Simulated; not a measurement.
# AgHPt (built on the sites of a database entry of LiHPd), mode at Γ of 461.6i cm⁻¹, pattern of space group no. 38: energy from the parent against largest atomic shift, fitted and tested on a withheld row

System: AgHPt (built on the sites of a database entry of LiHPd), mode at Γ of 461.6i cm⁻¹, pattern of space group no. 38, 1 Ag, 1 H and 1 Pt in the cell. Cell as run: a = 2.791, b = 2.791, c = 4.576 Å, angles 90.0, 90.0, 90.0°, 3 atoms. From the study “AgHPt (built on the sites of a database entry of LiHPd): following an unstable mode”.

Method: DFT r2SCAN, scalar-relativistic, plane waves, PAW. Settings shared by all rows: cutoff 500 eV, Methfessel-Paxton occupations, smearing width 0.2 eV. Each path keeps the symmetry of its pattern, so a lower phase may lie along a pattern not tried. Spin-orbit coupling is left out, which can matter for the heavy elements here. The starting cell was built on a prototype and not taken from a measurement, so the phase need not exist.

Computed values, one withheld:

```tsv
largest atomic shift (Å)	energy from the parent (meV/atom)
0	0.000
0.04	-0.208
0.08	-0.777
0.14	-1.918
0.22	?
0.32	6.148
```

Choose a law, fit it, and give the withheld energy from the parent (largest atomic shift = 0.22 Å).

**Law.** Measured from the parent, where it is zero, the energy is expanded in even powers of the amplitude, as for a mode whose two signs are alike. In symbols, E = c2 u² + c4 u⁴ + c6 u⁶, with energy from the parent in meV/atom.

**Fit.** Least squares on 4 rows gives c2 = -132.681, c4 = 1751.84 and c6 = 1271.42.

```tsv
largest atomic shift (Å)	computed	fit	computed − fit
0.04	-0.208	-0.2078	-0.0002
0.08	-0.777	-0.7771	0.0001
0.14	-1.918	-1.9180	0.0000
0.32	6.148	6.1480	0.0000
```

The quadratic term is negative, so the parent is unstable along this mode; the fit's minimum lies at u = 0.191 Å, 2.45 meV/atom down.

**Prediction.** At largest atomic shift = 0.22 Å the law predicts -2.1738 meV/atom. The computed value is -2.171 meV/atom, 0.0028 above the prediction (0.1 % of it). The row lies between fitted rows, so this is an interpolation.

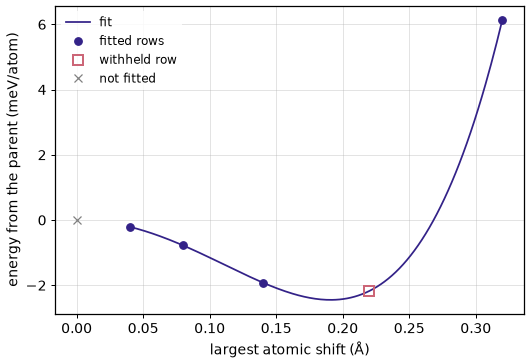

The rows, the fitted law and the withheld row.

Wall times in the study that this comes from, which may hold more runs than are used here (r2SCAN, AgHPt, 3 atoms, cutoff 500 eV), all on 8 threads of Arm Neoverse V2, shared host:

| run | k-mesh | runs | wall time |
| --- | --- | --- | --- |
| SCF | 6×6×4 | 1 | 0.77 s |
| cell relaxation | 14×14×10 | 1 | 21 s |
| cell relaxation | 16×16×12 | 3 | 17 to 77 s each |
| DFPT phonons | 16×16×12 | 1 | 4.3 min |
| SCF | 16×16×12 | 14 | 3.7 to 13 s each |
| cell relaxation | 14×10×14 | 1 | 50 s |
| DFPT phonons | 14×10×14 | 1 | 7.7 min |

[Logs are printed without paths, hosts, clocks, repeated set-up lines and the standing remarks that a program may print on its own settings, such as how far it seeks lower states.]

[Hosts, paths, dates, database ids (printed as entryN), source tags and the programs' standing remarks are cut or masked in the printed files.]
